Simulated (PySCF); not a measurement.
Spin–spin coupling calculation of C$_{3}$H$_{12}$OSi$_{3}$

The run: spin–spin coupling calculation of C$_{3}$H$_{12}$OSi$_{3}$, SMILES C=CCO[SiH2][SiH2][SiH3]. Method and program: PBE0/def2-SVPD indirect spin-spin coupling, non-relativistic, gas phase (PySCF 2.14.0).

The geometry comes from this level: GFN2-xTB. Figures and captions count atoms from 1; the log counts them from 0 in places.

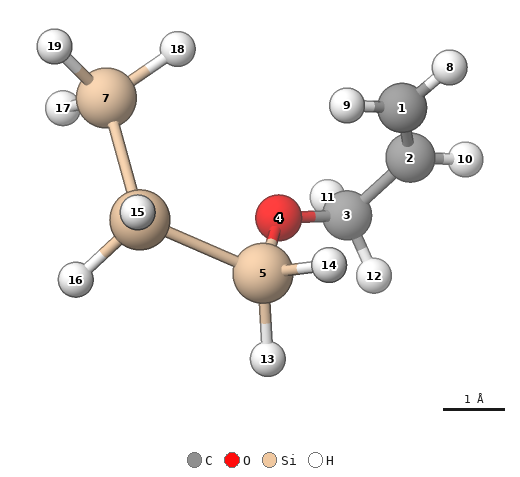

*The input geometry (ball-and-stick view, seen at a tilt; atoms are numbered from 1 in the order of the input).*

Summary

```json
{"quantity": "outcome", "value": "converged"}
{"quantity": "total energy", "value": "−1064.221213 hartree"}
{"quantity": "HOMO", "value": "−7.61 eV"}
{"quantity": "LUMO", "value": "−0.73 eV"}
{"quantity": "dipole moment", "value": "1.27 D"}
{"quantity": "hardware", "value": "1 CPU thread, shared host"}
{"quantity": "wall time", "value": "2.8 min"}
{"quantity": "peak memory", "value": "1.1 GiB"}
```

Notes

Settings chosen away from the usual ones: PBE0/def2-SVPD.

The input
```
{"job": {"kind": "j", "xc": "PBE0", "basis": "def2-SVPD"}, "charge": 0, "multiplicity": 1}
C     -2.139592     1.442904    -0.157609
C     -2.592475     0.302029     0.323231
C     -1.758159    -0.920030     0.566383
O     -0.444233    -0.801761     0.126123
Si     0.149551    -1.117868    -1.356479
Si     2.298567    -0.406823    -0.970973
Si     2.621003     0.902938     0.916400
H     -2.784088     2.290985    -0.310034
H     -1.101337     1.571588    -0.413466
H     -3.632822     0.176198     0.591985
H     -1.724956    -1.116966     1.647255
H     -2.244869    -1.781594     0.089107
H     -0.088831    -2.538125    -1.672713
H     -0.618999    -0.418099    -2.400465
H      2.758247     0.309526    -2.176183
H      3.210957    -1.564993    -0.940878
H      2.940218     0.111214     2.109668
H      1.430660     1.690708     1.252945
H      3.711355     1.877419     0.783404
```

The first line tells a small driver script what to run in PySCF; the rest is the geometry in Å.

Run as:
```bash
OMP_NUM_THREADS=1 python <driver script> task.json out
```

What the program printed
```
coarse grid: 16656 points
cycle   1  E = -1063.9955725073  dE =  4.517e-01  |g| = 6.431e-01  |ddm| = 5.984e+00
cycle   2  E = -1063.8586975165  dE =  1.369e-01  |g| = 1.055e+00  |ddm| = 2.683e+00
cycle   3  E = -1064.0784641514  dE = -2.198e-01  |g| = 9.530e-02  |ddm| = 1.751e+00
cycle   4  E = -1064.0802727177  dE = -1.809e-03  |g| = 3.760e-02  |ddm| = 2.220e-01
cycle   5  E = -1064.0806588210  dE = -3.861e-04  |g| = 4.712e-03  |ddm| = 7.679e-02
cycle   6  E = -1064.0806631377  dE = -4.317e-06  |g| = 2.055e-03  |ddm| = 1.307e-02
final grid: 145080 points
cycle   7  E = -1064.2211979091  dE = -2.586e-05  |g| = 8.317e-03  |ddm| = 1.276e-01
cycle   8  E = -1064.2211836263  dE =  1.428e-05  |g| = 1.178e-02  |ddm| = 2.731e-02
cycle   9  E = -1064.2212129335  dE = -2.931e-05  |g| = 1.257e-03  |ddm| = 1.525e-02
cycle  10  E = -1064.2212133550  dE = -4.215e-07  |g| = 9.335e-05  |ddm| = 2.423e-03
cycle  11  E = -1064.2212133568  dE = -1.821e-09  |g| = 4.816e-05  |ddm| = 3.971e-04
cycle  12  E = -1064.2212133574  dE = -5.361e-10  |g| = 2.243e-05  |ddm| = 1.266e-04
```

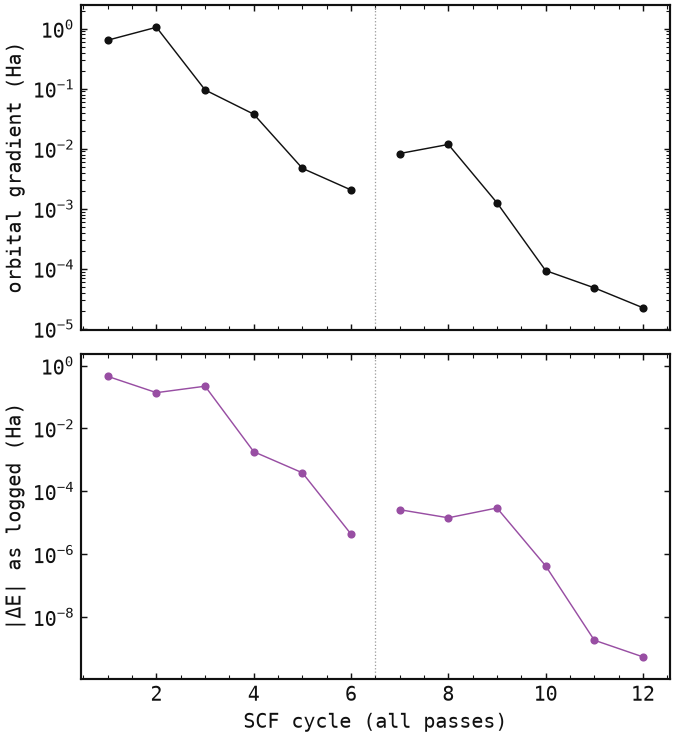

*Convergence of the self-consistent field: orbital gradient and size of the energy change against the SCF cycle. The dotted line marks the change from a coarse to the final integration grid.*

The first 6 cycles use a coarse grid, the final grid takes over at cycle 7, and the field converges after 12 cycles in all.

```
converged SCF energy = -1064.2212133574

Indirect spin-spin couplings (Hz)
  i      j    bonds     total        FC       PSO       DSO        SD
  0 C    1 C    1    187.941   196.398    -8.621     0.163         -
  0 C    2 C    2     -6.715    -6.380    -0.310    -0.024         -
  0 C    3 O    3     -4.844    -5.006     0.186    -0.024         -
  0 C    4 Si   4     -0.328    -0.313    -0.021    -0.002     0.008
  0 C    6 Si   6     -0.182    -0.179     0.007    -0.007    -0.003
  0 C    7 H    1    202.366   201.465     0.241     0.659         -
  0 C    8 H    1    198.903   197.971     0.140     0.792         -
  0 C    9 H    2     -7.513    -5.761    -1.217    -0.535         -
  0 C   10 H    3      9.788     9.948     0.186    -0.347         -
  0 C   11 H    3      8.989     9.163     0.224    -0.398         -
  0 C   12 H    5     -0.212    -0.074     0.101    -0.239         -
  0 C   13 H    5      0.788     0.657    -0.097     0.228         -
  0 C   17 H    7      0.339     0.221    -0.121     0.239         -
  1 C    2 C    1    100.978   102.026    -1.305     0.256         -
  1 C    3 O    2     -3.696    -3.984     0.309    -0.021         -
  1 C    4 Si   3     -0.157    -0.168    -0.009     0.016     0.003
  1 C    5 Si   4      0.304     0.299    -0.021     0.026     0.001
  1 C    7 H    2     -6.434    -4.630    -1.297    -0.507         -
  1 C    8 H    2    -10.978    -9.087    -1.485    -0.407         -
  1 C    9 H    1    194.648   193.701     0.065     0.882         -
  1 C   10 H    2    -12.824   -12.746    -0.039    -0.039         -
  1 C   11 H    2    -10.658   -10.527    -0.107    -0.024         -
  1 C   12 H    4      0.504     0.581     0.104    -0.181         -
  1 C   13 H    4      0.441     0.347    -0.026     0.120         -
  2 C    3 O    1     12.483    13.219    -0.569    -0.166         -
  2 C    4 Si   2      5.602     5.344     0.277     0.040    -0.058
  2 C    5 Si   3     -6.916    -6.908    -0.036     0.044    -0.017
  2 C    6 Si   4      0.239     0.238    -0.015     0.014     0.003
  2 C    7 H    3     12.897    13.102     0.229    -0.434         -
  2 C    8 H    3      9.185     9.208    -0.058     0.035         -
  2 C    9 H    2      7.520     7.658    -0.030    -0.108         -
  2 C   10 H    1    182.815   181.695     0.055     1.066         -
  2 C   11 H    1    170.700   169.467     0.128     1.105         -
  2 C   12 H    3      0.897     0.925     0.030    -0.058         -
  2 C   13 H    3      0.526     0.564     0.010    -0.047         -
  2 C   14 H    4      1.247     1.408     0.113    -0.274         -
  2 C   15 H    4      0.278     0.408     0.102    -0.232         -
  2 C   18 H    5     -0.194    -0.067     0.082    -0.208         -
  3 O    4 Si   1    -24.249   -19.883    -4.691     0.070     0.255
  3 O    5 Si   2     18.509    18.370     0.080     0.018     0.042
  3 O    6 Si   3      1.705     1.714    -0.021     0.023    -0.010
  3 O    9 H    3     -5.533    -5.750     0.001     0.216         -
  3 O   10 H    2     -8.319    -7.707    -0.599    -0.013         -
  3 O   11 H    2     -2.101    -1.519    -0.612     0.030         -
  3 O   12 H    2     -5.866    -5.954    -0.027     0.115         -
  3 O   13 H    2     -4.968    -5.021    -0.078     0.131         -
  3 O   14 H    3     -8.850    -8.975    -0.023     0.147         -
  3 O   15 H    3     -1.776    -1.828    -0.025     0.077         -
  3 O   17 H    4     -0.489    -0.380     0.085    -0.194         -
  3 O   18 H    4     -0.259    -0.329    -0.026     0.097         -
  4 Si   5 Si   1     85.693    83.983    -0.634     0.053     2.292
  4 Si   6 Si   2      1.318     1.497     0.012    -0.009    -0.182
  4 Si   8 H    5     -0.302    -0.233     0.096    -0.197     0.033
  4 Si   9 H    4      0.188     0.123    -0.155     0.214     0.006
  4 Si  10 H    3     -6.707    -6.667    -0.281     0.350    -0.109
  4 Si  11 H    3     -2.949    -3.012     0.075    -0.024     0.011
  4 Si  12 H    1   -161.961  -162.753     1.176    -0.372    -0.012
  4 Si  13 H    1   -160.361  -161.057     1.114    -0.388    -0.030
  4 Si  14 H    2     -2.516    -2.496     0.032     0.047    -0.099
  4 Si  15 H    2     -0.151    -0.162     0.037     0.069    -0.095
  4 Si  16 H    3     -0.034    -0.120    -0.050     0.107     0.029
  4 Si  17 H    3     -0.239    -0.238    -0.023     0.005     0.017
  4 Si  18 H    3     -5.271    -5.390    -0.071     0.190     0.000
  5 Si   6 Si   1     65.481    64.163    -0.895     0.037     2.176
  5 Si  10 H    4      0.183     0.172    -0.133     0.127     0.016
  5 Si  11 H    4      0.392     0.391    -0.149     0.185    -0.035
  5 Si  12 H    2     -9.833    -9.915    -0.005     0.163    -0.077
  5 Si  13 H    2    -11.150   -11.214    -0.008     0.143    -0.072
  5 Si  14 H    1   -141.034  -141.116     0.316    -0.278     0.043
  5 Si  15 H    1   -147.384  -147.487     0.343    -0.276     0.037
  5 Si  16 H    2     -3.345    -3.375    -0.020     0.123    -0.073
  5 Si  17 H    2     -4.112    -4.055    -0.067     0.106    -0.096
  5 Si  18 H    2     -4.048    -4.166     0.034     0.138    -0.054
  6 Si   8 H    7     -0.209    -0.139     0.094    -0.167     0.002
  6 Si  11 H    5     -0.214    -0.255    -0.118     0.148     0.012
  6 Si  12 H    3     -2.159    -2.277    -0.087     0.192     0.012
  6 Si  13 H    3     -0.229    -0.322    -0.068     0.133     0.027
  6 Si  14 H    2     -0.609    -0.622    -0.031     0.121    -0.077
  6 Si  15 H    2     -0.777    -0.800    -0.024     0.119    -0.071
  6 Si  16 H    1   -157.714  -158.017     0.506    -0.181    -0.022
  6 Si  17 H    1   -150.398  -150.580     0.409    -0.204    -0.023
  6 Si  18 H    1   -156.089  -156.400     0.506    -0.172    -0.024
  7 H    8 H    2     -4.706    -4.114     2.593    -3.185         -
  7 H    9 H    3      9.319     9.725     0.294    -0.701         -
  7 H   10 H    4     -3.933    -3.504     1.147    -1.576         -
  7 H   11 H    4     -3.172    -2.746     1.165    -1.591         -
  7 H   12 H    6     -0.448     0.011     0.606    -1.066         -
  7 H   13 H    6      0.245     0.121     0.278    -0.154         -
  7 H   15 H    7     -0.437     0.006     0.414    -0.858         -
  7 H   16 H    8     -0.242     0.007     0.327    -0.576         -
  7 H   17 H    8      0.229     0.006     0.095     0.128         -
  7 H   18 H    8     -0.200     0.006     0.226    -0.433         -
  8 H    9 H    3     13.479    14.836     1.766    -3.123         -
  8 H   10 H    4     -3.558    -3.337     0.822    -1.044         -
  8 H   11 H    4     -3.029    -2.701     1.053    -1.381         -
  8 H   12 H    6     -0.677     0.083     0.320    -1.080         -
  8 H   13 H    6      1.045     0.268    -0.902     1.679         -
  8 H   15 H    7     -0.604     0.003     0.081    -0.687         -
  8 H   16 H    8     -0.217     0.020    -0.086    -0.151         -
  8 H   17 H    8      1.008     0.069    -1.206     2.144         -
  8 H   18 H    8     -0.170     0.015    -0.204     0.018         -
  9 H   10 H    3      2.523     2.520     0.522    -0.519         -
  9 H   11 H    3      3.099     2.942     0.262    -0.105         -
  9 H   14 H    6     -0.186     0.153     0.453    -0.792         -
  9 H   15 H    6     -0.426    -0.033     0.469    -0.863         -
  9 H   16 H    7     -0.165     0.014     0.361    -0.540         -
  9 H   18 H    7     -0.335    -0.006     0.382    -0.711         -
 10 H   11 H    2    -17.515   -17.272     1.532    -1.775         -
 10 H   12 H    4     -0.208     0.050     0.681    -0.939         -
 10 H   13 H    4     -0.380     0.185     1.076    -1.641         -
 10 H   14 H    5     -0.684    -0.132     0.510    -1.061         -
 10 H   15 H    5     -0.251     0.051     0.320    -0.622         -
 10 H   17 H    6      0.312     0.014    -0.142     0.441         -
 10 H   18 H    6     -0.387     0.042     0.244    -0.673         -
 11 H   12 H    4      0.800     0.251    -0.653     1.202         -
 11 H   14 H    5     -0.656    -0.093     0.445    -1.007         -
 11 H   15 H    5     -0.338     0.039     0.336    -0.713         -
 11 H   16 H    6     -0.170     0.002     0.406    -0.578         -
 11 H   18 H    6     -0.355     0.127     0.467    -0.948         -
 12 H   13 H    2      5.920     6.791     0.255    -1.127         -
 12 H   14 H    3      1.289     2.105     0.285    -1.101         -
 12 H   15 H    3      0.915     0.865    -0.021     0.072         -
 12 H   16 H    4     -0.389     0.018     0.226    -0.633         -
 12 H   17 H    4     -0.882    -0.244     0.374    -1.012         -
 13 H   14 H    3      0.446     0.344    -0.061     0.163         -
 13 H   15 H    3      4.310     5.433     0.371    -1.495         -
 13 H   16 H    4     -0.682     0.016     0.351    -1.049         -
 13 H   17 H    4     -0.214    -0.099     0.101    -0.216         -
 13 H   18 H    4     -0.347     0.178     0.236    -0.761         -
 14 H   15 H    2    -10.891   -10.200     0.484    -1.175         -
 14 H   16 H    3      6.168     7.402     0.441    -1.675         -
 14 H   17 H    3     -0.962    -0.326     0.237    -0.873         -
 14 H   18 H    3      2.078     2.023     0.036     0.019         -
 15 H   16 H    3      1.880     1.846     0.036    -0.003         -
 15 H   17 H    3      6.738     8.021     0.441    -1.724         -
 15 H   18 H    3     -0.720    -0.158     0.246    -0.808         -
 16 H   17 H    2     -6.592    -5.437     0.524    -1.678         -
 16 H   18 H    2     -4.363    -3.209     0.604    -1.758         -
 17 H   18 H    2     -5.191    -4.075     0.549    -1.666         -
```

Hardware: one thread of Arm Neoverse N1. The machine was shared with other jobs.
